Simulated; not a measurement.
# HfI: one candidate structure, part 2 of 3

Aim: relax HfI from this start, AuCd (B19) type (Pmma, No. 51), and see where it ends.

DFT PBE, scalar-relativistic, plane waves, PAW. Earlier steps stand in the parts before.

**4. Rough relaxation on the coarse mesh**

input.yaml

```yaml
crystal:
  lattice:
    - [4.9932286993, 0.0, 0.0]
    - [0.0, 3.6162109527, 0.0]
    - [0.0, 0.0, 5.0462865125]
  atoms:
    - { symbol: Hf, position: [0.75, 0.0, 0.7310911795] }
    - { symbol: Hf, position: [0.25, 0.0, 0.2689088205] }
    - { symbol: I, position: [0.75, 0.5, 0.2440475377] }
    - { symbol: I, position: [0.25, 0.5, 0.7559524623] }
basis:
  ecutwfc: 420
kpoints:
  mp_grid: { grid: [4, 6, 4] }
hamiltonian:
  xc: pbe
scf:
  occupations: { method: gaussian, width: 0.1 }
  lower_state_search: "off"
output:
  forces: true
  stress: true
  eigenvalues: true
relax:
  adjacent_minimum: "off"
  f_tol: 0.04
  max_steps: 70
  cell: { stress_tol: 0.4 }
```

The run is started by

```console
> dft run input.yaml --threads 1 --pin off --max-ram 2560MiB --backend cpu --events-out ev --progress --plain --runs-dir out
```

Output (excerpt; [...] marks lines left out):

```text
Warning: RAYON_NUM_THREADS=1 ignored (pool sized by the plan → 1); use --threads N
[...]
Pseudopotentials: kind: paw
Pseudopotential: Hf, paw, valence charge 26, recommended cutoff 420 eV (normal), Hf.paw
Pseudopotential: I, paw, valence charge 17, recommended cutoff 420 eV (normal), I.paw
Functional definition: PBE
[...]
Crystal: 4 atoms, lattice volume = 91.119 Å³
[...]
  F+E_penalty+E_count = -46467.32088942 eV   max|allowed force component| = 3.455e-2 eV/Å   (the final SCF, on the basis selected at the relaxed cell)
  cell:  # Å, volume = 91.1186 Å³
    - [4.9932286993, 0.0, 0.0]
    - [0.0, 3.6162109527, 0.0]
    - [0.0, 0.0, 5.0462865125]
  atoms:
    - { symbol: Hf, position: [0.7499999999999999, 0.0, 0.7310911795] }
    - { symbol: Hf, position: [0.25, 0.0, 0.2689088205] }
    - { symbol: I, position: [0.7499999999999999, 0.5000000000000001, 0.24404753769999998] }
    - { symbol: I, position: [0.25, 0.5000000000000001, 0.7559524623] }
```

Wall time 16 s (1 thread of Intel Xeon Platinum 8488C (Sapphire Rapids), shared host); peak memory 0.48 GiB.

Relaxation path:

| step | energy from step 1 (eV/cell) | largest force component (eV/Å) | pressure (GPa) | volume (Å³) |
| --- | --- | --- | --- | --- |
| 1 | 0.0000 | 0.0346 | 0.14 | 91.12 |
| 2 | 0.0000 | 0.0345 | 0.14 | 91.12 |

Step 1 is the start. Step 2 repeats the geometry before it on a plane-wave basis chosen anew for that cell, so its energy need not be comparable with the rows above.

|  | before | after | change |
| --- | --- | --- | --- |
| a (Å) | 4.993 | 4.993 | 0.0 % |
| b (Å) | 3.616 | 3.616 | 0.0 % |
| c (Å) | 5.046 | 5.046 | 0.0 % |
| volume (Å³/atom) | 22.78 | 22.78 | 0.0 % |
| shortest distance (Å) | 3.051 | 3.051 | 0.0 % |
| space group (0.01 Å) | Pmma | Pmma | same |

The run keeps the 8 symmetry operations of the start, so it could not have lowered the symmetry.

**5. Relaxing cell and atoms**

Changes to input.yaml since step 4:

```diff
@@ -13,3 +13,3 @@
 kpoints:
-  mp_grid: { grid: [4, 6, 4] }
+  mp_grid: { grid: [10, 12, 10] }
 hamiltonian:
@@ -18,3 +18,2 @@
   occupations: { method: gaussian, width: 0.1 }
-  lower_state_search: "off"
 output:
@@ -25,4 +24,4 @@
   adjacent_minimum: "off"
-  f_tol: 0.04
-  max_steps: 70
-  cell: { stress_tol: 0.4 }
+  f_tol: 0.01
+  max_steps: 80
+  cell: { stress_tol: 0.05 }
```

The run is started by

```console
> dft run input.yaml --threads 1 --pin off --max-ram 2560MiB --backend cpu --events-out ev --progress --plain --runs-dir out
```

Output:

```text
Warning: RAYON_NUM_THREADS=1 ignored (pool sized by the plan → 1); use --threads N
[... 9 set-up lines as earlier in the session ...]
Crystal: 4 atoms, lattice volume = 91.119 Å³
Basis set: ecut = 420 eV, 1773 PW (Γ), exchange–correlation on 72×50×72 points (8 copies of the dense FFT grid, shifted against one another)
Bands: 52, of which v1, the nominal top of the filled ones, is band 43 counted from 1 (42 counted from 0)
[... 1 set-up line as earlier in the session ...]
Space group: Pmma (ITA 51), of the structure as read, at distance tolerance 4.5e-5 Å
k-points: 252 of 1200
[... 8 set-up lines as earlier in the session ...]
SCF iter   1: F=—  HF=-46467.286333 eV  |F-HF|=—  |Δ(HF+E_count)|=         —  Δρ=3.83e-3  dr2=1.50e-2  ethr=1.77e-3  ⟨swp⟩=6.4  Hψ=47415  notcnv=0  defer=16
preconditioner: auto → Kerker (q_TF=auto, 2.702 Å⁻¹)  [metal: Δε(μ)=0.001 eV  Ē_g=12.207 eV  σ=0.100 eV  W_gap=0.01  n_scr=30 (ndim 8)  ℏωp=27.5 eV  f_vac=0.000  D(μ)=6.58/eV (n_scr^D=68)]
SCF iter   2: F=—  HF=-46467.281783 eV  |F-HF|=—  |Δ(HF+E_count)|=   4.55e-3  Δρ=2.49e-3  dr2=6.57e-3  ethr=1.75e-5  ⟨swp⟩=2.0  Hψ=21808  notcnv=0  defer=23
SCF iter   3: F=—  HF=-46467.280979 eV  |F-HF|=—  |Δ(HF+E_count)|=   8.04e-4  Δρ=5.51e-4  dr2=3.54e-4  ethr=7.64e-6  ⟨swp⟩=2.0  Hψ=18339  notcnv=0  defer=23
SCF iter   4: F=—  HF=-46467.280724 eV  |F-HF|=—  |Δ(HF+E_count)|=   2.55e-4  Δρ=3.50e-4  dr2=7.25e-5  ethr=4.11e-7  ⟨swp⟩=2.0  Hψ=23479  notcnv=0  defer=23
SCF iter   5: F=—  HF=-46467.280763 eV  |F-HF|=—  |Δ(HF+E_count)|=   3.93e-5  Δρ=8.19e-5  dr2=6.26e-6  ethr=8.43e-8  ⟨swp⟩=2.0  Hψ=22736  notcnv=0  defer=23
SCF iter   6: F=—  HF=-46467.280761 eV  |F-HF|=—  |Δ(HF+E_count)|=   2.32e-6  Δρ=3.01e-5  dr2=7.45e-7  ethr=7.28e-9  ⟨swp⟩=2.0  Hψ=22838  notcnv=0  defer=24
SCF iter   7: F=-46467.280761 eV  HF=-46467.280761 eV  |F-HF|=3.24e-8  |Δ(HF+E_count)|=   1.21e-7  Δρ=8.90e-6  dr2=7.07e-8  ethr=1.16e-10  ⟨swp⟩=8.2  Hψ=64444  notcnv=0
SCF 1 converged in 7 iterations: F = -46467.280761 eV  dr2 = 7.07e-8
relax step   1: F+E_penalty+E_count = -46467.28076093 eV  Δ(F+E_penalty+E_count) = +0.000e0 eV  max|allowed force component| = 9.718e-2 eV/Å  Δτ_max = 0.0000 Å  P = +0.360 GPa  Ω = 91.119 Å³  (7 SCF iters, dr2 threshold 1.00e-7 eV, accepted)
Crystal: 4 atoms, lattice volume = 91.972 Å³
Basis set: ecut = 420 eV, 1793 PW (Γ), exchange–correlation on 72×50×72 points (8 copies of the dense FFT grid, shifted against one another)
[... 2 set-up lines as earlier in the session ...]
iter 1 solved again at ethr=5.19e-5 eV; its pass at ethr=3.10e-3 eV (dr2=4.46e-2 eV) is discarded
SCF iter   1: F=—  HF=-46467.293160 eV  |F-HF|=—  |Δ(HF+E_count)|=         —  Δρ=4.21e-3  dr2=4.55e-2  ethr=5.19e-5  ⟨swp⟩=1.8  Hψ=58844  notcnv=0
preconditioner: auto → Kerker (q_TF=auto, 2.698 Å⁻¹)  [metal: Δε(μ)=0.002 eV  Ē_g=12.207 eV  σ=0.100 eV  W_gap=0.01  n_scr=30 (ndim 8)  ℏωp=27.4 eV  f_vac=0.000  D(μ)=6.77/eV (n_scr^D=68)]
SCF iter   2: F=—  HF=-46467.285718 eV  |F-HF|=—  |Δ(HF+E_count)|=   7.44e-3  Δρ=2.38e-3  dr2=1.84e-2  ethr=5.19e-5  ⟨swp⟩=1.1  Hψ=13117  notcnv=0
SCF iter   3: F=—  HF=-46467.281337 eV  |F-HF|=—  |Δ(HF+E_count)|=   4.38e-3  Δρ=5.18e-4  dr2=4.80e-4  ethr=2.14e-5  ⟨swp⟩=2.0  Hψ=18012  notcnv=0
SCF iter   4: F=—  HF=-46467.281250 eV  |F-HF|=—  |Δ(HF+E_count)|=   8.65e-5  Δρ=1.77e-4  dr2=3.47e-5  ethr=5.58e-7  ⟨swp⟩=2.3  Hψ=21882  notcnv=0
SCF iter   5: F=—  HF=-46467.281288 eV  |F-HF|=—  |Δ(HF+E_count)|=   3.78e-5  Δρ=8.17e-5  dr2=7.35e-6  ethr=4.03e-8  ⟨swp⟩=2.0  Hψ=22038  notcnv=0
SCF iter   6: F=—  HF=-46467.281281 eV  |F-HF|=—  |Δ(HF+E_count)|=   6.88e-6  Δρ=5.12e-5  dr2=1.42e-6  ethr=8.54e-9  ⟨swp⟩=2.0  Hψ=24027  notcnv=0
SCF iter   7: F=-46467.281281 eV  HF=-46467.281281 eV  |F-HF|=1.73e-8  |Δ(HF+E_count)|=   1.27e-7  Δρ=8.53e-6  dr2=6.83e-8  ethr=4.65e-10  ⟨swp⟩=7.0  Hψ=56764  notcnv=0
SCF 2 converged in 7 iterations: F = -46467.281281 eV  dr2 = 6.83e-8
relax step   2: F+E_penalty+E_count = -46467.28128135 eV  Δ(F+E_penalty+E_count) = -5.204e-4 eV  max|allowed force component| = 1.416e-1 eV/Å  Δτ_max = 0.0300 Å  P = -0.377 GPa  Ω = 91.972 Å³  energy of the carried Pulay correction = -1.608e-4 eV  (7 SCF iters, dr2 threshold 4.00e-7 eV, accepted)
Crystal: 4 atoms, lattice volume = 91.633 Å³
Basis set: ecut = 420 eV, 1785 PW (Γ), exchange–correlation on 72×50×72 points (8 copies of the dense FFT grid, shifted against one another)
iter 1 solved again at ethr=2.22e-5 eV; its pass at ethr=3.10e-3 eV (dr2=1.91e-2 eV) is discarded
SCF iter   1: F=—  HF=-46467.290204 eV  |F-HF|=—  |Δ(HF+E_count)|=         —  Δρ=2.60e-3  dr2=1.93e-2  ethr=2.22e-5  ⟨swp⟩=2.0  Hψ=46220  notcnv=0
preconditioner: auto → Kerker (q_TF=auto, 2.700 Å⁻¹)  [metal: Δε(μ)=0.000 eV  Ē_g=12.228 eV  σ=0.100 eV  W_gap=0.00  n_scr=30 (ndim 8)  ℏωp=27.4 eV  f_vac=0.000  D(μ)=6.73/eV (n_scr^D=68)]
SCF iter   2: F=—  HF=-46467.287247 eV  |F-HF|=—  |Δ(HF+E_count)|=   2.96e-3  Δρ=1.48e-3  dr2=8.09e-3  ethr=2.22e-5  ⟨swp⟩=1.2  Hψ=13165  notcnv=0
SCF iter   3: F=—  HF=-46467.285832 eV  |F-HF|=—  |Δ(HF+E_count)|=   1.42e-3  Δρ=5.34e-4  dr2=4.88e-4  ethr=9.40e-6  ⟨swp⟩=2.0  Hψ=19215  notcnv=0
SCF iter   4: F=—  HF=-46467.285302 eV  |F-HF|=—  |Δ(HF+E_count)|=   5.29e-4  Δρ=3.47e-4  dr2=1.06e-4  ethr=5.68e-7  ⟨swp⟩=2.0  Hψ=24110  notcnv=0
SCF iter   5: F=—  HF=-46467.285329 eV  |F-HF|=—  |Δ(HF+E_count)|=   2.66e-5  Δρ=1.03e-4  dr2=1.49e-5  ethr=1.24e-7  ⟨swp⟩=2.0  Hψ=23987  notcnv=0
SCF iter   6: F=—  HF=-46467.285321 eV  |F-HF|=—  |Δ(HF+E_count)|=   7.26e-6  Δρ=3.72e-5  dr2=9.19e-7  ethr=1.73e-8  ⟨swp⟩=2.0  Hψ=24022  notcnv=0
SCF iter   7: F=-46467.285320 eV  HF=-46467.285320 eV  |F-HF|=2.57e-8  |Δ(HF+E_count)|=   9.72e-7  Δρ=9.66e-6  dr2=6.00e-8  ethr=4.65e-10  ⟨swp⟩=7.1  Hψ=57835  notcnv=0
SCF 3 converged in 7 iterations: F = -46467.285320 eV  dr2 = 6.00e-8
relax step   3: F+E_penalty+E_count = -46467.28532046 eV  Δ(F+E_penalty+E_count) = -4.039e-3 eV  max|allowed force component| = 3.650e-2 eV/Å  Δτ_max = 0.0163 Å  P = -0.082 GPa  Ω = 91.633 Å³  energy of the carried Pulay correction = -9.701e-5 eV  (7 SCF iters, dr2 threshold 4.00e-7 eV, accepted)
[... from here on, the SCF cycles and remarks between the steps are left out ...]
relax step   4: F+E_penalty+E_count = -46467.29146106 eV  Δ(F+E_penalty+E_count) = -6.141e-3 eV  max|allowed force component| = 6.420e-2 eV/Å  Δτ_max = 0.0198 Å  P = +0.194 GPa  Ω = 91.423 Å³  energy of the carried Pulay correction = -5.740e-5 eV  (7 SCF iters, dr2 threshold 4.00e-7 eV, accepted)
relax step   5: F+E_penalty+E_count = -46467.21442424 eV  Δ(F+E_penalty+E_count) = +7.704e-2 eV  max|allowed force component| = 2.330e-1 eV/Å  Δτ_max = 0.1082 Å  P = +2.007 GPa  Ω = 90.971 Å³  energy of the carried Pulay correction = +2.792e-5 eV  (8 SCF iters, dr2 threshold 4.00e-7 eV, rejected (line search))
relax step   6: F+E_penalty+E_count = -46467.30453763 eV  Δ(F+E_penalty+E_count) = -1.308e-2 eV  max|allowed force component| = 6.415e-2 eV/Å  Δτ_max = 0.0694 Å  P = +0.240 GPa  Ω = 92.108 Å³  energy of the carried Pulay correction = -1.862e-4 eV  (12 SCF iters, accepted)
relax step   7: F+E_penalty+E_count = -46467.30502396 eV  Δ(F+E_penalty+E_count) = -4.863e-4 eV  max|allowed force component| = 4.293e-2 eV/Å  Δτ_max = 0.0334 Å  P = +0.300 GPa  Ω = 92.576 Å³  energy of the carried Pulay correction = -2.736e-4 eV  (8 SCF iters, dr2 threshold 3.07e-7 eV, accepted)
relax step   8: F+E_penalty+E_count = -46467.30630313 eV  Δ(F+E_penalty+E_count) = -1.279e-3 eV  max|allowed force component| = 2.560e-3 eV/Å  Δτ_max = 0.0105 Å  P = -0.090 GPa  Ω = 92.899 Å³  energy of the carried Pulay correction = -3.335e-4 eV  (7 SCF iters, dr2 threshold 4.00e-7 eV, accepted)
relax step   9: F+E_penalty+E_count = -46467.30642318 eV  Δ(F+E_penalty+E_count) = -1.201e-4 eV  max|allowed force component| = 4.064e-3 eV/Å  Δτ_max = 0.0016 Å  P = -0.014 GPa  Ω = 92.784 Å³  energy of the carried Pulay correction = -3.122e-4 eV  (6 SCF iters, dr2 threshold 1.14e-7 eV, accepted)
relax step  10: F+E_penalty+E_count = -46467.30644048 eV  Δ(F+E_penalty+E_count) = -1.730e-5 eV  max|allowed force component| = 8.371e-5 eV/Å  Δτ_max = 0.0005 Å  P = +0.014 GPa  Ω = 92.749 Å³  energy of the carried Pulay correction = -3.057e-4 eV  (6 SCF iters, dr2 threshold 8.70e-9 eV, accepted)
Basis set: ecut = 420 eV, 1823 PW (Γ), exchange–correlation on 72×48×72 points (8 copies of the dense FFT grid, shifted against one another)
[... 1 set-up line as earlier in the session ...]
iter 1 solved again at ethr=5.69e-8 eV; its pass at ethr=3.10e-3 eV (dr2=4.90e-5 eV) is discarded
SCF iter   1: F=—  HF=-46467.305453 eV  |F-HF|=—  |Δ(HF+E_count)|=         —  Δρ=6.13e-4  dr2=7.51e-6  ethr=5.69e-8  ⟨swp⟩=3.6  Hψ=82455  notcnv=0
SCF iter   2: F=—  HF=-46467.306425 eV  |F-HF|=—  |Δ(HF+E_count)|=   9.72e-4  Δρ=3.12e-4  dr2=1.95e-6  ethr=8.73e-9  ⟨swp⟩=2.2  Hψ=16492  notcnv=0
SCF iter   3: F=—  HF=-46467.306778 eV  |F-HF|=—  |Δ(HF+E_count)|=   3.53e-4  Δρ=1.93e-5  dr2=6.32e-8  ethr=2.26e-9  ⟨swp⟩=2.0  Hψ=20243  notcnv=0
SCF iter   4: F=—  HF=-46467.306779 eV  |F-HF|=—  |Δ(HF+E_count)|=   8.53e-7  Δρ=1.78e-6  dr2=1.42e-9  ethr=7.35e-11  ⟨swp⟩=3.0  Hψ=27168  notcnv=0
SCF iter   5: F=—  HF=-46467.306779 eV  |F-HF|=—  |Δ(HF+E_count)|=   1.43e-9  Δρ=6.74e-7  dr2=2.73e-10  ethr=1.65e-12  ⟨swp⟩=2.7  Hψ=25147  notcnv=0
SCF iter   6: F=—  HF=-46467.306779 eV  |F-HF|=—  |Δ(HF+E_count)|=  1.02e-10  Δρ=2.48e-7  dr2=5.16e-11  ethr=1.00e-12  ⟨swp⟩=2.0  Hψ=16632  notcnv=0
SCF iter   7: F=-46467.306779 eV  HF=-46467.306779 eV  |F-HF|=1.46e-11  |Δ(HF+E_count)|=  2.91e-11  Δρ=6.13e-8  dr2=5.19e-12  ethr=1.00e-12  ⟨swp⟩=5.5  Hψ=51208  notcnv=0
SCF 11 converged in 7 iterations: F = -46467.306779 eV  dr2 = 5.19e-12
relax step  11: F+E_penalty+E_count = -46467.30677931 eV  Δ(F+E_penalty+E_count) = -3.388e-4 eV  max|allowed force component| = 1.030e-4 eV/Å  Δτ_max = 0.0000 Å  P = +0.013 GPa  Ω = 92.749 Å³  stress off target by 2.31e-2 GPa  SCF on the basis re-selected at this cell (its energy is not comparable with the rows above)  (7 SCF iters)
basis re-selected at this cell: Δ(F+E_penalty+E_count) = -3.388e-4 eV, ΔP = -0.001 GPa vs the last step (what re-selecting the basis moved, of the pressure what is left beyond the Pulay correction that the steps carried, after the strain that the cell walked since its last selection, with what the two solves' SCF thresholds leave and, on support functions, any second-order correction that the steps lacked; it is no measure of the basis error at this ecutwfc). The dense FFT grid was sized anew with the basis: this SCF ran on 36×24×36 points, the steps before it on 36×25×36, so part of this shift can come from that change (see relax.cell in the input reference). This SCF's stress stands 2.31e-2 GPa from its target on what of the cell is left free (relax.cell.stress_tol is 5.00e-2 GPa) and its largest allowed force component is 1.03e-4 eV/Å (relax.f_tol is 1.00e-2 eV/Å): within both
SCF converged after 7 iterations
Free energy (F): -46467.306779 eV
Harris-Foulkes:  -46467.306779 eV  (|F-HF|=1.46e-11)
Internal energy: -46467.284187 eV  (E = F + TS)
E sigma→0 (E₀):  -46467.295483 eV
Entropy (-TS):   -0.022592 eV (-5.648 meV/atom)
Fermi energy:    18.527446 eV
--- Per-component energies (eV) ---
  E_band       = -499.445359
  E_kinetic    = 1229.836694
  E_local      = -13578.997409  (includes V_loc(G=0)·N_el)
  E_nonlocal   = -2671.342295
  E_hartree    = 6646.898859
  E_xc         = -856.928458
  E_vxc        = -791.424772  (∫ρ·V_xc dr)
  E_paw        = -23485.567831  (= ΣΔE_a)
  E_vpaw       = 2018.684621  (= ΣTr[D̂ρ^β])
  E_aug_tail   = -0.000052  (compensation charges beyond the density's cutoff)
  E_ewald      = -13751.183694
  E_smearing   = -0.022592  (= −TS)
  E_closure    = -0.000000  (closes the sum)
  Σ components = -46467.306779   (vs F -46467.306779, Δ=0.00e0)
--- Forces (eV/Å), atoms counted from 1 ---
  atom   1  Hf    -0.00000000     0.00000000    -0.00007702
  atom   2  Hf     0.00000000     0.00000000     0.00007702
  atom   3  I     -0.00000000    -0.00000000     0.00010295
  atom   4  I      0.00000000     0.00000000    -0.00010295
  max |Σ_I F_I| component: 1.36e-20 eV/Å
--- Stress (GPa, compression-positive) ---
        0.023056       0.000000       0.000000
        0.000000       0.009381      -0.000000
        0.000000      -0.000000       0.006907
  P = ⅓ Tr σ = 0.0131 GPa (0.131 kbar)
--- Band table (eV; the first three rows and the last of 252) ---
  k-point 0: bands = ["-44.4274", "-44.4161", "-29.2920", "-29.2877", "-29.2866", "-29.2838", "-29.2833", "-29.2827", "-29.2827", "-29.2814", "-29.2789", "-29.2776", "-13.1830", "-13.1768", "-13.0516", "-13.0467", "-13.0232", "-13.0153", "1.7303", "3.1216", "5.5498", "5.5619", "5.5793", "5.5803", "5.5831", "5.5837", "5.5863", "5.5972", "5.6087", "5.6111", "5.6120", "5.6147", "5.6220", "5.6227", "11.1866", "11.3896", "14.1788", "14.3638", "14.7158", "15.1837", "15.6545", "16.0737", "16.0923", "17.6322", "18.6414", "18.7797", "19.0359", "20.2709", "20.4202", "20.6238", "21.6587", "22.1196"]
  k-point 1: bands = ["-44.4273", "-44.4161", "-29.2918", "-29.2876", "-29.2866", "-29.2838", "-29.2834", "-29.2829", "-29.2827", "-29.2814", "-29.2789", "-29.2776", "-13.1816", "-13.1752", "-13.0541", "-13.0463", "-13.0246", "-13.0156", "1.7682", "3.0966", "5.5500", "5.5618", "5.5795", "5.5805", "5.5833", "5.5837", "5.5863", "5.5970", "5.6090", "5.6108", "5.6124", "5.6151", "5.6222", "5.6225", "11.1318", "11.4235", "13.9827", "14.0036", "14.6986", "15.3572", "15.5620", "16.1987", "16.3337", "17.9534", "18.6664", "18.9604", "19.0908", "20.2851", "20.3758", "20.7213", "21.5216", "21.9650"]
  k-point 2: bands = ["-44.4271", "-44.4163", "-29.2912", "-29.2874", "-29.2865", "-29.2840", "-29.2835", "-29.2835", "-29.2826", "-29.2815", "-29.2788", "-29.2777", "-13.1776", "-13.1705", "-13.0609", "-13.0452", "-13.0286", "-13.0164", "1.8782", "3.0198", "5.5509", "5.5615", "5.5798", "5.5808", "5.5835", "5.5838", "5.5862", "5.5964", "5.6098", "5.6102", "5.6133", "5.6158", "5.6220", "5.6230", "11.0299", "11.5246", "13.2861", "13.5695", "14.6577", "15.3477", "15.7957", "16.4148", "16.8736", "18.6099", "18.7380", "19.2320", "19.4251", "20.2547", "20.3781", "20.9889", "21.2872", "21.5835"]
  k-point 251: bands = ["-44.4171", "-44.4171", "-29.2879", "-29.2879", "-29.2849", "-29.2849", "-29.2841", "-29.2841", "-29.2801", "-29.2801", "-29.2765", "-29.2765", "-13.1853", "-13.1853", "-13.1795", "-13.1795", "-13.0059", "-13.0059", "3.2471", "3.2471", "5.5502", "5.5502", "5.5813", "5.5813", "5.5863", "5.5863", "5.5987", "5.5987", "5.6022", "5.6022", "5.6072", "5.6072", "5.6300", "5.6300", "11.2044", "11.2044", "11.4117", "11.4117", "15.2790", "15.2790", "15.3662", "15.3662", "18.4803", "18.4803", "18.5847", "18.5847", "18.8518", "18.8518", "21.7150", "21.7150", "22.3290", "22.3290"]
--- Relaxed structure (10 steps of the walk, 9 accepted, 1 SCFs on fresh bases) ---
  F+E_penalty+E_count = -46467.30677931 eV   max|allowed force component| = 1.030e-4 eV/Å   (the final SCF, on the basis selected at the relaxed cell)
  cell:  # Å, volume = 92.7488 Å³
    - [5.03458390098789, -7.800579006881298e-33, 7.4797591664297505e-34]
    - [-5.185078423922748e-33, 3.5272567935438244, -5.107469823939666e-33]
    - [7.559238735368591e-34, -7.127282236204672e-33, 5.222849520861167]
  atoms:
    - { symbol: Hf, position: [0.7499999999999999, 1.7038472782318474e-34, 0.7086766175824077] }
    - { symbol: Hf, position: [0.25, -1.990942424014507e-34, 0.2913233824175921] }
    - { symbol: I, position: [0.7499999999999999, 0.5, 0.23896137497626532] }
    - { symbol: I, position: [0.25, 0.5, 0.7610386250237346] }
```

Run time: 11 min. Hardware: 1 thread of Intel Xeon Platinum 8488C (Sapphire Rapids), shared host; peak memory 1 GiB.

The steps of the relaxation:

| step | E - E(step 1) (eV/cell) | largest force component (eV/Å) | pressure (GPa) | volume (Å³) |
| --- | --- | --- | --- | --- |
| 1 | 0.0000 | 0.0972 | 0.36 | 91.12 |
| 2 | -0.0005 | 0.1416 | -0.38 | 91.97 |
| 3 | -0.0046 | 0.0365 | -0.08 | 91.63 |
| 4 | -0.0107 | 0.0642 | 0.19 | 91.42 |
| 5 | 0.0663 | 0.2330 | 2.01 | 90.97 |
| 6 | -0.0238 | 0.0641 | 0.24 | 92.11 |
| 7 | -0.0243 | 0.0429 | 0.30 | 92.58 |
| 8 | -0.0255 | 0.0026 | -0.09 | 92.90 |
| 9 | -0.0257 | 0.0041 | -0.01 | 92.78 |
| 10 | -0.0257 | 0.0001 | 0.01 | 92.75 |
| 11 | -0.0260 | 0.0001 | 0.01 | 92.75 |

Step 1 is the start. Step 11 repeats the geometry before it on a plane-wave basis chosen anew for that cell, so its energy need not be comparable with the rows above. Step 5 was tried and not accepted.

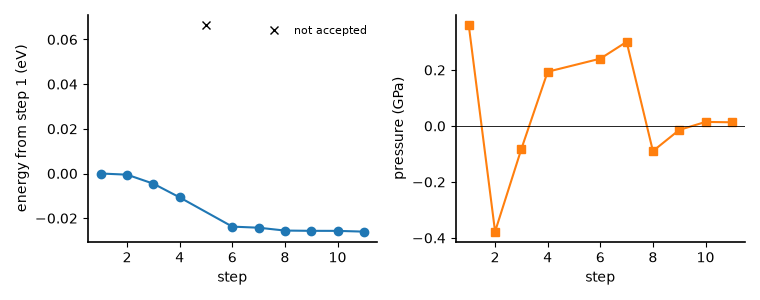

Energy and pressure along the relaxation.

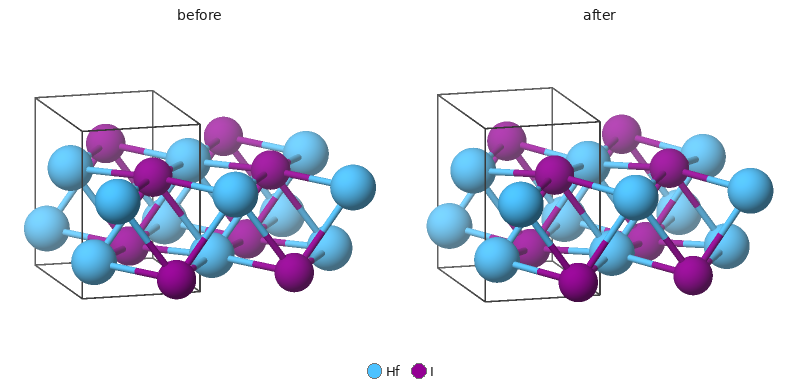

The structure before (left) and after (right) the relaxation, drawn at the same scale.

|  | before | after | change |
| --- | --- | --- | --- |
| a (Å) | 4.993 | 5.035 | +0.8 % |
| b (Å) | 3.616 | 3.527 | -2.5 % |
| c (Å) | 5.046 | 5.223 | +3.5 % |
| volume (Å³/atom) | 22.78 | 23.19 | +1.8 % |
| shortest distance (Å) | 3.051 | 3.021 | -1.0 % |
| space group (0.01 Å) | Pmma | Pmma | same |

Forces and stress were held to the start's 8 operations: a distortion of lower symmetry was not tested.

[end of part 2 of 3]
